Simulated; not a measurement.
# A two-dimensional sheet of Hf₂NO₂ of the M2XT2-fcc type: a line through an energy map

How does the energy of a two-dimensional sheet of Hf₂NO₂ of the M2XT2-fcc type (5 atoms in the cell) vary with lattice constant a of the sheet (both vectors scaled alike), at thickness: height of O4 above O5, all heights scaled alike = 4.169 Å?

Computed with an electronic-structure code (DFT PBE+D3(BJ), scalar-relativistic, plane waves, PAW, unless a step's input says otherwise).

18 further runs of the same task are left out: 18 set aside as unsound or not needed. Runs told in other sessions of the task aren't counted.

## Step 1: The system as given

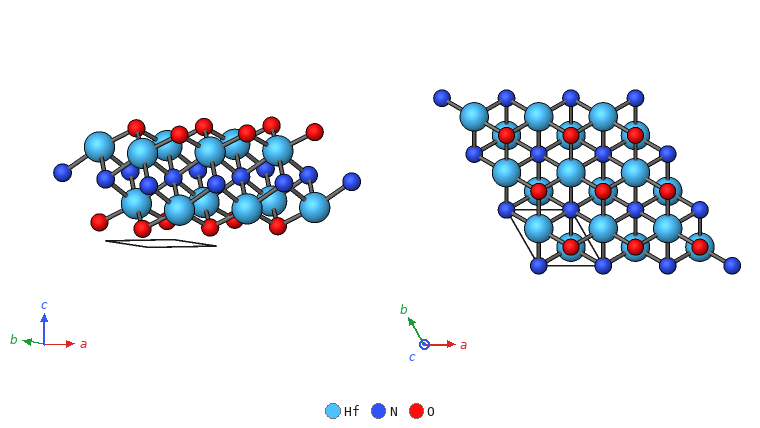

The starting structure, seen from the side (left, normal up) and from above (right) (hafnium blue, nitrogen blue, oxygen red; 3×3 surface cells (two deep in side views), with atoms on the cell's edges repeated; the outline under the slab is one cell, and the vacuum is left out).

As a file:

```cif
data_structure
_symmetry_space_group_name_H-M 'P-3m1'
_symmetry_Int_Tables_number 164
_cell_length_a 2.9570
_cell_length_b 2.9570
_cell_length_c 34.0000
_cell_angle_alpha 90.000
_cell_angle_beta 90.000
_cell_angle_gamma 120.000
_cell_volume 257.46
loop_
_atom_site_label
_atom_site_type_symbol
_atom_site_symmetry_multiplicity
_atom_site_Wyckoff_symbol
_atom_site_fract_x
_atom_site_fract_y
_atom_site_fract_z
_atom_site_occupancy
Hf1 Hf 2 d 0.33333 0.66667 0.53520 1
N1 N 1 b 0.00000 0.00000 0.50000 1
O1 O 2 d 0.66667 0.33333 0.56131 1
```

This is the geometry of the first run shown, built on a cell relaxed beforehand with the same method.

## Step 2: Plan of the line

Atoms count from 1 in the order of the input.

The lattice constant and the thickness of a sheet are varied, nothing relaxed.

First coordinate, lattice constant a of the sheet (both vectors scaled alike): 7 values from 2.957 to 3.471 Å. Second coordinate, thickness: height of O4 above O5, all heights scaled alike: 7 values from 4.169 to 5.137 Å.

Nothing else is relaxed. Points are written as (first, second).

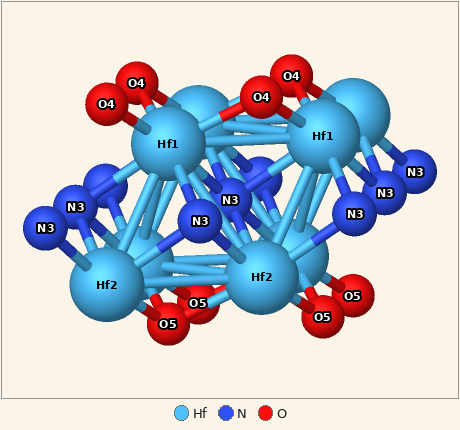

The geometry at (2.957 Å, 4.169 Å).

## Step 3: The run at (2.957 Å, 4.169 Å)

Along c the cell is not periodic, so the sheet has no images above or below.

Contents of input.yaml:

```yaml
crystal:
  lattice:
    - [2.957, 0.0, 0.0]
    - [-1.4785, 2.560837119, 0.0]
    - [0.0, 0.0, 34.0]
  atoms:
    - { symbol: Hf, position: [0.3333333333, 0.6666666667, 0.5351987] }
    - { symbol: Hf, position: [0.6666666667, 0.3333333333, 0.4648013] }
    - { symbol: "N", position: [0.0, 0.0, 0.5] }
    - { symbol: O, position: [0.6666666667, 0.3333333333, 0.5613088235] }
    - { symbol: O, position: [0.3333333333, 0.6666666667, 0.4386911765] }
  periodic: [true, true, false]
basis:
  ecutwfc: 420
kpoints:
  mp_grid: { grid: [12, 12, 1] }
hamiltonian:
  xc: pbe
  pseudopotentials: { kind: paw, paw: { folder: soft_1 } }
  dispersion: d3bj
scf:
  occupations: { method: gaussian, width: 0.1 }
output:
  forces: true
  stress: true
  eigenvalues: true
```

Command:

```sh
dft run input.yaml --threads 1 --pin off --max-ram 3072MiB --backend cpu --events-out ev --progress --plain --runs-dir out
```

The program printed (excerpt; [...] marks lines left out):

```text
Warning: RAYON_NUM_THREADS=1 ignored (pool sized by the plan → 1); use --threads N
[...]
Pseudopotentials: kind: paw
Pseudopotential: Hf, paw, valence charge 26, recommended cutoff 420 eV (normal), <dir>
Pseudopotential: N, paw, valence charge 5, recommended cutoff 420 eV (normal), <dir>
Pseudopotential: O, paw, valence charge 6, recommended cutoff 420 eV (normal), <dir>
Functional definition: PBE
[...]
Crystal: 5 atoms, lattice volume = 257.461 Å³
Basis set: ecut = 420 eV, 4937 PW (Γ), exchange–correlation on 40×40×480 points (8 copies of the dense FFT grid, shifted against one another)
Bands: 42, of which v1, the nominal top of the filled ones, is band 35 counted from 1 (34 counted from 0)
Symmetry: 12 space group operations
Space group: P-3m1 (ITA 164), of the structure as read, at distance tolerance 6.4e-5 Å
k-points: 19 of 144
[...]
SCF iter   1: F=—  HF=-32974.286566 eV  |F-HF|=—  |Δ(HF+E_count)|=         —  Δρ=9.04e-2  dr2=2.12e1  ethr=3.10e-3  ⟨swp⟩=13.9  Hψ=6371  notcnv=0  defer=4
[...]
SCF iter  11: F=-32967.960174 eV  HF=-32967.960174 eV  |F-HF|=2.95e-8  |Δ(HF+E_count)|=   2.75e-7  Δρ=1.02e-6  dr2=2.96e-9  ethr=3.30e-11  ⟨swp⟩=11.2  Hψ=4815  notcnv=0
[...]
SCF converged after 11 iterations
an eigenvalue changed by more than its tolerance at an iteration that met the thresholds in force, so the SCF went on 1 time: the last check found none over its tolerance
Free energy (F): -32967.960174 eV
[...]
E sigma→0 (E₀):  -32967.953971 eV
Entropy (-TS):   -0.012407 eV (-2.481 meV/atom)
Fermi energy:    -3.903657 eV
[...]
--- Forces (eV/Å), atoms counted from 1 ---
  atom   1  Hf     0.00000000    -0.00000000     0.86795133
  atom   2  Hf    -0.00000000     0.00000000    -0.86795133
  atom   3  N      0.00000000    -0.00000000     0.00000000
  atom   4  O      0.00000000     0.00000000     5.86464651
  atom   5  O     -0.00000000    -0.00000000    -5.86464651
[...]
--- 2D stress c σ (N/m, compression-positive) ---
       72.808421       0.000000       0.000000
        0.000000      72.808421       0.000000
        0.000000       0.000000       0.000000
  P = ½ c Tr σ = 72.8084 N/m
--- Band table (eV; the first three rows and the last of 19) ---
[...]
  ° read free of the cell's end (the report's vacuum.weakly_bound_levels)
```

Wall time 28 s (1 thread of Arm Neoverse V2, shared host); peak memory 0.53 GiB.

From the log: work function 3.90 eV.

## Step 4: The run at (3.043 Å, 4.169 Å)

Edit input.yaml of step 3 so:

```diff
@@ -2,4 +2,4 @@
   lattice:
-    - [2.957, 0.0, 0.0]
-    - [-1.4785, 2.560837119, 0.0]
+    - [3.043, 0.0, 0.0]
+    - [-1.5215, 2.6353153037, 0.0]
     - [0.0, 0.0, 34.0]
```

Command:

```sh
dft run input.yaml --threads 1 --pin off --max-ram 3072MiB --backend cpu --events-out ev --progress --plain --runs-dir out
```

The program printed (excerpt; [...] marks lines left out):

```text
[...]
SCF converged after 9 iterations
Free energy (F): -32969.616960 eV
[...]
E sigma→0 (E₀):  -32969.610837 eV
Entropy (-TS):   -0.012245 eV (-2.449 meV/atom)
Fermi energy:    -3.986416 eV
[...]
--- Forces (eV/Å), atoms counted from 1 ---
  atom   1  Hf     0.00000000    -0.00000000     1.40497802
  atom   2  Hf     0.00000000     0.00000000    -1.40497802
  atom   3  N      0.00000000     0.00000000     0.00000000
  atom   4  O      0.00000000     0.00000000     4.21320990
  atom   5  O      0.00000000    -0.00000000    -4.21320990
[...]
--- 2D stress c σ (N/m, compression-positive) ---
       47.132866       0.000000       0.000000
        0.000000      47.132866       0.000000
        0.000000       0.000000       0.000000
  P = ½ c Tr σ = 47.1329 N/m
--- Band table (eV; the first three rows and the last of 19) ---
[...]
  ° read free of the cell's end (the report's vacuum.weakly_bound_levels)
```

Run time: 20 s. Hardware: 1 thread of Arm Neoverse V2, shared host; peak memory 0.56 GiB.

Read from this run: work function 3.99 eV.

## Step 5: Point (3.129 Å, 4.169 Å)

Edit input.yaml of step 4 so:

```diff
@@ -2,4 +2,4 @@
   lattice:
-    - [3.043, 0.0, 0.0]
-    - [-1.5215, 2.6353153037, 0.0]
+    - [3.129, 0.0, 0.0]
+    - [-1.5645, 2.7097934884, 0.0]
     - [0.0, 0.0, 34.0]
```

Command:

```sh
dft run input.yaml --threads 1 --pin off --max-ram 3072MiB --backend cpu --events-out ev --progress --plain --runs-dir out
```

The program printed (excerpt; [...] marks lines left out):

```text
Warning: RAYON_NUM_THREADS=1 ignored (pool sized by the plan → 1); use --threads N
[...]
[... 5 set-up lines as earlier in the session ...]
[...]
Crystal: 5 atoms, lattice volume = 288.284 Å³
Basis set: ecut = 420 eV, 5597 PW (Γ), exchange–correlation on 48×48×480 points (8 copies of the dense FFT grid, shifted against one another)
Bands: 42, of which v1, the nominal top of the filled ones, is band 35 counted from 1 (34 counted from 0)
[... 1 set-up line as earlier in the session ...]
Space group: P-3m1 (ITA 164), of the structure as read, at distance tolerance 6.6e-5 Å
k-points: 19 of 144
[...]
SCF iter   9: F=-32970.666566 eV  HF=-32970.666566 eV  |F-HF|=2.12e-7  |Δ(HF+E_count)|=   1.12e-6  Δρ=6.13e-6  dr2=7.41e-8  ethr=1.45e-10  ⟨swp⟩=26.6  Hψ=10157  notcnv=0
[...]
SCF converged after 9 iterations
Free energy (F): -32970.666566 eV
[...]
E sigma→0 (E₀):  -32970.660666 eV
Entropy (-TS):   -0.011802 eV (-2.360 meV/atom)
Fermi energy:    -4.067884 eV
[...]
--- Forces (eV/Å), atoms counted from 1 ---
  atom   1  Hf     0.00000000    -0.00000000     1.77197015
  atom   2  Hf    -0.00000000     0.00000000    -1.77197015
  atom   3  N      0.00000000     0.00000000     0.00000000
  atom   4  O      0.00000000    -0.00000000     2.87965176
  atom   5  O     -0.00000000     0.00000000    -2.87965176
[...]
--- 2D stress c σ (N/m, compression-positive) ---
       26.937793      -0.000000       0.000000
        0.000000      26.937793       0.000000
        0.000000       0.000000       0.000000
  P = ½ c Tr σ = 26.9378 N/m
--- Band table (eV; the first three rows and the last of 19) ---
[...]
  ° read free of the cell's end (the report's vacuum.weakly_bound_levels)
```

It took 21 s on 1 thread of Arm Neoverse V2, shared host; peak memory 0.56 GiB.

This gives work function 4.07 eV.

## Step 6: The run at (3.214 Å, 4.169 Å)

Edit input.yaml of step 5 so:

```diff
@@ -2,4 +2,4 @@
   lattice:
-    - [3.129, 0.0, 0.0]
-    - [-1.5645, 2.7097934884, 0.0]
+    - [3.214, 0.0, 0.0]
+    - [-1.607, 2.7834056477, 0.0]
     - [0.0, 0.0, 34.0]
```

Command:

```sh
dft run input.yaml --threads 1 --pin off --max-ram 3072MiB --backend cpu --events-out ev --progress --plain --runs-dir out
```

The program printed (excerpt; [...] marks lines left out):

```text
Warning: RAYON_NUM_THREADS=1 ignored (pool sized by the plan → 1); use --threads N
[...]
[... 5 set-up lines as earlier in the session ...]
[...]
Crystal: 5 atoms, lattice volume = 304.159 Å³
Basis set: ecut = 420 eV, 6005 PW (Γ), exchange–correlation on 48×48×480 points (8 copies of the dense FFT grid, shifted against one another)
Bands: 42, of which v1, the nominal top of the filled ones, is band 35 counted from 1 (34 counted from 0)
[... 1 set-up line as earlier in the session ...]
Space group: P-3m1 (ITA 164), of the structure as read, at distance tolerance 6.7e-5 Å
k-points: 19 of 144
[...]
SCF iter  11: F=-32971.213374 eV  HF=-32971.213374 eV  |F-HF|=1.45e-7  |Δ(HF+E_count)|=   1.04e-7  Δρ=2.30e-6  dr2=1.20e-8  ethr=1.45e-10  ⟨swp⟩=29.4  Hψ=9120  notcnv=0
[...]
SCF converged after 11 iterations
Free energy (F): -32971.213374 eV
[...]
E sigma→0 (E₀):  -32971.207828 eV
Entropy (-TS):   -0.011092 eV (-2.218 meV/atom)
Fermi energy:    -4.151358 eV
[...]
--- Forces (eV/Å), atoms counted from 1 ---
  atom   1  Hf     0.00000000     0.00000000     1.99897438
  atom   2  Hf    -0.00000000    -0.00000000    -1.99897438
  atom   3  N      0.00000000     0.00000000     0.00000000
  atom   4  O      0.00000000     0.00000000     1.81590513
  atom   5  O     -0.00000000    -0.00000000    -1.81590513
[...]
--- 2D stress c σ (N/m, compression-positive) ---
       11.297823       0.000000       0.000000
        0.000000      11.297823       0.000000
        0.000000       0.000000       0.000000
  P = ½ c Tr σ = 11.2978 N/m
--- Band table (eV; the first three rows and the last of 19) ---
[...]
  ° read free of the cell's end (the report's vacuum.weakly_bound_levels)
```

It took 23 s on 1 thread of Arm Neoverse V2, shared host; peak memory 0.58 GiB.

Read from this run: work function 4.15 eV.

## Step 7: Point (3.300 Å, 4.169 Å)

Edit input.yaml of step 6 so:

```diff
@@ -2,4 +2,4 @@
   lattice:
-    - [3.214, 0.0, 0.0]
-    - [-1.607, 2.7834056477, 0.0]
+    - [3.3, 0.0, 0.0]
+    - [-1.65, 2.8578838325, 0.0]
     - [0.0, 0.0, 34.0]
@@ -26 +26,5 @@
   eigenvalues: true
+  write_density: true
+  write_potential: true
+  elf: true
+  volumetric_format: npy
```

Command:

```sh
dft run input.yaml --threads 1 --pin off --max-ram 3072MiB --backend cpu --events-out ev --progress --plain --runs-dir out
```

The program printed (excerpt; [...] marks lines left out):

```text
[...]
WARN: The input density's exchange-correlation potential varies sharply where the density is thin. Do not read a vacuum level from v_tot or v_xc, or from such a field of the output density. On a cell that repeats whose density bears no net charge and no dipole along the vacuum's axis use [...]
SCF converged after 11 iterations
Free energy (F): -32971.360451 eV
[...]
E sigma→0 (E₀):  -32971.355160 eV
Entropy (-TS):   -0.010582 eV (-2.116 meV/atom)
Fermi energy:    -4.239265 eV
[...]
--- Forces (eV/Å), atoms counted from 1 ---
  atom   1  Hf     0.00000000    -0.00000000     2.11567002
  atom   2  Hf    -0.00000000     0.00000000    -2.11567002
  atom   3  N     -0.00000000    -0.00000000     0.00000000
  atom   4  O      0.00000000    -0.00000000     0.95145324
  atom   5  O     -0.00000000     0.00000000    -0.95145324
[...]
--- 2D stress c σ (N/m, compression-positive) ---
       -1.000102       0.000000       0.000000
       -0.000000      -1.000102       0.000000
        0.000000       0.000000       0.000000
  P = ½ c Tr σ = -1.0001 N/m
--- Band table (eV; the first three rows and the last of 19) ---
[...]
  ° read free of the cell's end (the report's vacuum.weakly_bound_levels)
```

It took 35 s on 1 thread of Arm Neoverse V2, shared host; peak memory 0.6 GiB.

This gives work function 4.24 eV.

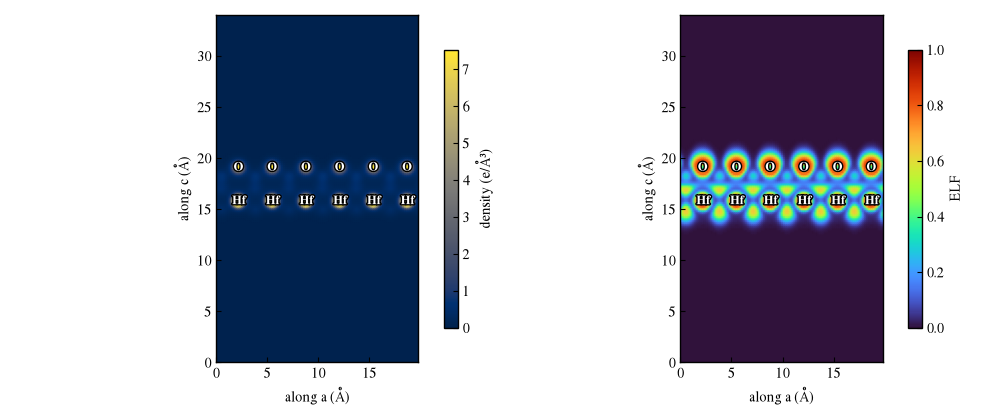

Density (left) and ELF (right) in a lattice plane of the grid's cell (edges 3.30 and 34.00 Å, at 0.333 of the third edge), which holds Hf and O. Only atoms in the plane are labelled; the density scale stops at 7.53 e/Å³. Both are smooth fields of the valence electrons: close to the nuclei they are not physical.

Outside the cores ELF peaks at 0.84 in the shell around O, 0.6 Å from O; 0.84 in the shell around N, 0.6 Å from N.

## Step 8: Grid point (3.386 Å, 4.169 Å)

Edit input.yaml of step 7 so:

```diff
@@ -2,4 +2,4 @@
   lattice:
-    - [3.3, 0.0, 0.0]
-    - [-1.65, 2.8578838325, 0.0]
+    - [3.386, 0.0, 0.0]
+    - [-1.693, 2.9323620172, 0.0]
     - [0.0, 0.0, 34.0]
@@ -26,5 +26 @@
   eigenvalues: true
-  write_density: true
-  write_potential: true
-  elf: true
-  volumetric_format: npy
```

Command:

```sh
dft run input.yaml --threads 1 --pin off --max-ram 3072MiB --backend cpu --events-out ev --progress --plain --runs-dir out
```

The program printed (excerpt; [...] marks lines left out):

```text
[...]
SCF converged after 11 iterations
Free energy (F): -32971.175537 eV
[...]
E sigma→0 (E₀):  -32971.169756 eV
Entropy (-TS):   -0.011563 eV (-2.313 meV/atom)
Fermi energy:    -4.331026 eV
[...]
--- Forces (eV/Å), atoms counted from 1 ---
  atom   1  Hf     0.00000000    -0.00000000     2.13693870
  atom   2  Hf     0.00000000     0.00000000    -2.13693870
  atom   3  N      0.00000000     0.00000000     0.00000000
  atom   4  O     -0.00000000    -0.00000000     0.26074037
  atom   5  O      0.00000000     0.00000000    -0.26074037
[...]
--- 2D stress c σ (N/m, compression-positive) ---
      -10.436177      -0.000000       0.000000
        0.000000     -10.436177       0.000000
        0.000000       0.000000       0.000000
  P = ½ c Tr σ = -10.4362 N/m
--- Band table (eV; the first three rows and the last of 19) ---
[...]
  ° read free of the cell's end (the report's vacuum.weakly_bound_levels)
```

It took 22 s on 1 thread of Arm Neoverse V2, shared host; peak memory 0.61 GiB.

From the log: work function 4.33 eV.

## Step 9: A further run, with the input changed

Edit input.yaml of step 8 so:

```diff
@@ -22,5 +22,7 @@
   occupations: { method: gaussian, width: 0.1 }
+  convergence: { dr2_threshold: 0.0 }
+  max_iter: 100
 output:
   forces: true
+  eigenvalues: true
   stress: true
-  eigenvalues: true
```

Command:

```sh
dft run input.yaml --threads 1 --pin off --max-ram 3072MiB --backend cpu --events-out ev --progress --plain --runs-dir out
```

The program printed:

```text
Error: invalid value for `scf.convergence.dr2_threshold`: must be finite and > 0; got 0 eV
```

Wall time 0.02 s (1 thread of Arm Neoverse V2, shared host); peak memory 0.032 GiB.

## Step 10: What went wrong

The program refused the input before any cycle. Its message: «invalid value for `scf.convergence.dr2_threshold`: must be finite and > 0; got 0 eV»

Look at the input: scf.convergence.dr2_threshold is 0.0. The number typed is not permitted for that setting.

Remedy: delete scf.convergence.dr2_threshold (the default then holds).

## Step 11: Point (3.471 Å, 4.169 Å)

Edit input.yaml of step 8 so:

```diff
@@ -2,4 +2,4 @@
   lattice:
-    - [3.386, 0.0, 0.0]
-    - [-1.693, 2.9323620172, 0.0]
+    - [3.471, 0.0, 0.0]
+    - [-1.7355, 3.0059741765, 0.0]
     - [0.0, 0.0, 34.0]
```

Command:

```sh
dft run input.yaml --threads 1 --pin off --max-ram 3072MiB --backend cpu --events-out ev --progress --plain --runs-dir out
```

The program printed (excerpt; [...] marks lines left out):

```text
[...]
SCF converged after 11 iterations
Free energy (F): -32970.730098 eV
[...]
E sigma→0 (E₀):  -32970.722367 eV
Entropy (-TS):   -0.015462 eV (-3.092 meV/atom)
Fermi energy:    -4.418677 eV
[...]
--- Forces (eV/Å), atoms counted from 1 ---
  atom   1  Hf     0.00000000     0.00000000     2.08538582
  atom   2  Hf     0.00000000    -0.00000000    -2.08538582
  atom   3  N     -0.00000000     0.00000000     0.00000000
  atom   4  O      0.00000000     0.00000000    -0.29041628
  atom   5  O      0.00000000    -0.00000000     0.29041628
[...]
--- 2D stress c σ (N/m, compression-positive) ---
      -17.476901       0.000000       0.000000
        0.000000     -17.476901       0.000000
        0.000000       0.000000       0.000000
  P = ½ c Tr σ = -17.4769 N/m
--- Band table (eV; the first three rows and the last of 19) ---
[...]
  ° read free of the cell's end (the report's vacuum.weakly_bound_levels)
```

Run time: 24 s. Hardware: 1 thread of Arm Neoverse V2, shared host; peak memory 0.62 GiB.

This gives work function 4.42 eV.

## Step 12: Results

| lattice constant a of the sheet (both vectors scaled alike) (Å) | step | energy (meV/atom) | slope (meV/atom per Å) | work function of the top face (eV) |
| --- | --- | --- | --- | --- |
| 2.957 | 3 | 680 | −4655 | 3.90 |
| 3.043 | 4 | 349 | −3101 | 3.99 |
| 3.129 | 5 | 139 | −1822 | 4.07 |
| 3.214 | 6 | 29 | −785 | 4.15 |
| 3.300 | 7 | 0 | 71 | 4.24 |
| 3.386 | 8 | 37 | 764 | 4.33 |
| 3.471 | 11 | 126 | 1312 | 4.42 |

Energies count from the lowest point of the line. Slopes come from the forces (and the stress, where the cell changes), not from differences of energies.

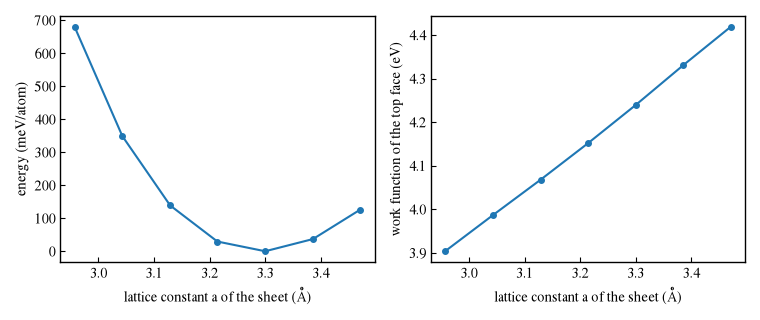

Energy and work function of the top face along the line.

```csv
run,outcome
"step 9, run with dr2_threshold 0.0 (against step 8)",refused
```

The lowest point computed on the line is at 3.300 Å. Energies and slopes round the minimum, fitted together, put the minimum at 3.2923 Å, with a curvature of about 9100 meV/atom per Å². The highest point computed, at 2.957 Å, lies 680 meV/atom above the lowest. This is one cut through a surface in two coordinates; the map's lowest point lies off it. Spin-orbit coupling is left out for Hf. Spin polarisation is off in the runs that give these values; a magnetic solution could lie lower.
